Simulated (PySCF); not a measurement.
C$_{2}$H$_{7}$F$_{2}$N, SMILES `CN.FCF`.

PySCF calculation, BP86/def2-SVPD, gas phase; geometry: an unrelaxed start of a pair search.

Input script:

```python
import numpy as np
from pyscf import gto, scf, dft
from pyscf.scf import atom_ks, atom_hf
from scipy.linalg import block_diag

def solve(mol, dm0=None, hcore=None):
    mf = (dft.UKS if mol.spin else dft.RKS)(mol, xc='bp86')
    mf.grids.level = 3
    mf = mf.density_fit(auxbasis='def2-universal-jkfit')
    mf.conv_tol, mf.max_cycle = 1e-8, 80
    if hcore is not None:
        mf.get_hcore = lambda *args: hcore
    mf.kernel(dm0)
    if not mf.converged:
        mf = mf.newton().run(mf.mo_coeff, mf.mo_occ, max_cycle=30)
    assert mf.converged, 'SCF not converged'
    return mf

mol = gto.M(atom='''
C     -2.97204     0.36540     0.01690
N     -1.69548    -0.33764     0.00581
H     -3.81047    -0.24020     0.38127
H     -3.19698     0.69415    -0.99780
H     -2.87800     1.24474     0.65254
H     -1.76017    -1.16413    -0.58193
H     -1.47400    -0.65896     0.94419
F      2.03912     1.03910     0.23837
C      1.37369     0.07979    -0.43939
F      1.56940    -1.09299     0.20306
H      0.29239     0.30365    -0.43043
H      1.80905    -0.00189    -1.44646
''', basis='def2-svpd', charge=0, spin=0, verbose=4)
mf = solve(mol)
mf.analyze()
# spherically averaged free atoms, for the promolecule
atm = atom_ks.get_atm_nrks(mol, xc='bp86')
pro = block_diag(*[(atm[a[0]][2] * atm[a[0]][3]) @ atm[a[0]][2].T for a in mol._atom])
np.savez('result.npz', e=mf.e_tot, c=mf.mo_coeff, occ=mf.mo_occ, eps=mf.mo_energy, pro=pro, dip=mf.dip_moment(verbose=0), s2=mf.spin_square()[0])
```

Launched as:

```sh
OMP_NUM_THREADS=1 python input.py
```

The run took 24 s on 1 thread of Arm Neoverse V1 (shared host), peak memory 0.57 GiB.

Partitions, critical points and surface values were worked out afterwards from this run's density.

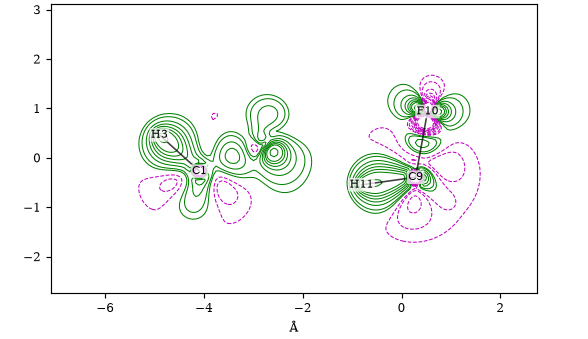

Deformation density (molecule less spherical, spin-averaged free atoms) in the plane of C1, H3, C9, F10 and H11; contours at ±0.05 to ±0.8 e/Å³; solid green lines: gain, dashed magenta lines: loss.

### How much density has each bond in this plane gained at its critical point, relative to the free atoms?

C9–H11: +0.82 e/Å³ at the bond critical point (bond length 1.10 Å). C1–H3: +0.66 e/Å³ at the bond critical point (bond length 1.10 Å). C9–F10: 0.00 e/Å³ at the bond critical point (bond length 1.35 Å); up to 0.6 Å beside the axis the gain reaches +0.24 e/Å³. In all, 2.3 electrons gather in the regions of gain relative to the promolecule. A small or negative value marks a very polar bond, one between electron-rich atoms, whose free-atom densities already overlap strongly, a long bond to a heavier atom, or a closed-shell contact such as a hydrogen bond.

### Where do the Hirshfeld charges lie?

The highest Hirshfeld charge is on H7 (+0.11 e), the lowest on N2 (−0.17 e).

| atom | charge (e) |
| --- | --- |
| C1 | −0.06 |
| N2 | −0.17 |
| H3 | +0.02 |
| H4 | +0.04 |
| H5 | +0.04 |
| H6 | +0.10 |
| H7 | +0.11 |
| F8 | −0.12 |
| C9 | +0.10 |
| F10 | −0.12 |
| H11 | +0.02 |
| H12 | +0.04 |
